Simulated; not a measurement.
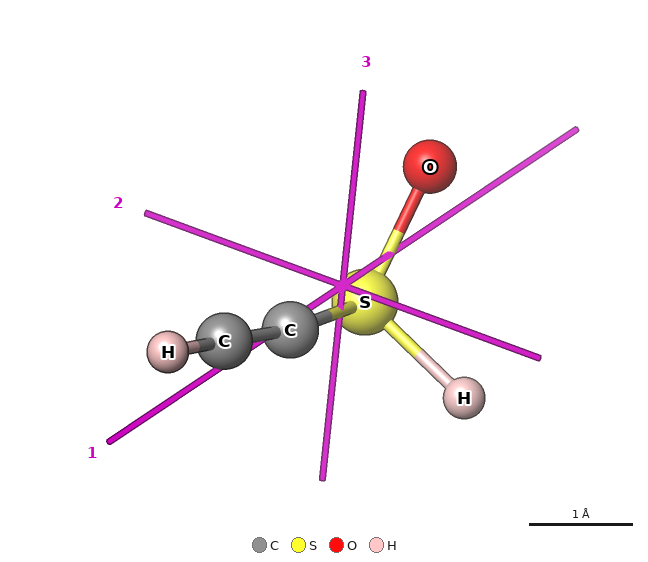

The three principal axes of inertia are drawn and numbered. Depth is shown by fading: the farther an atom, the more it takes the colour of the background. Computed geometry: PBE0-D4/def2-TZVP optimisation. No frequency run is at hand to confirm it as a minimum. Masses are those of the most abundant isotopes; constants are for the rigid equilibrium geometry.

Which line is the a axis (least moment of inertia), which b and which c?

Answer. a is line 1, b is line 3, c is line 2; the moments are 19.4, 131, 147 u Å².

What kind of rotor is it, and what are its rotational constants in cm⁻¹?

Answer. An asymmetric top (C1): A = 0.871, B = 0.129, C = 0.115 cm⁻¹. Ray's parameter κ is −0.96, close to the prolate limit.

The PBE0-D4/def2-TZVP run behind this (6 atoms in its input) took 13 s of wall time on 2 threads of AMD EPYC 7R13. The host was shared, and the program was a development build.
